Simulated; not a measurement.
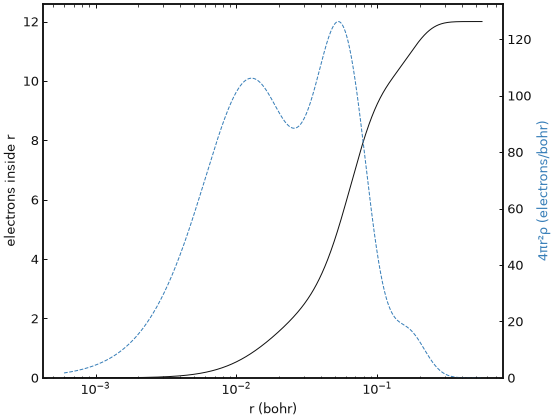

Po⁷²⁺ (Z = 84, 12 electrons) in the configuration [Ne] 3s2. Method: non-relativistic Kohn-Sham, TPSS, spin-polarised, spherical densities, point nucleus; computed with the in-house radial solver.

The plot shows the number of electrons inside radius r (solid) and the radial density 4πr²ρ (dashed).

### Describe it and give its main numbers.

The count levels off at 12 electrons. Half of them lie within 0.0606 bohr, 90 % within 0.164 bohr and 99 % within 0.269 bohr. The radial density has a minimum at 0.0257 bohr, where the count stands at 2.1; this parts the shells that the density resolves.

Timing: the run behind this took 0.06 s of wall time on one thread (processor not recorded).
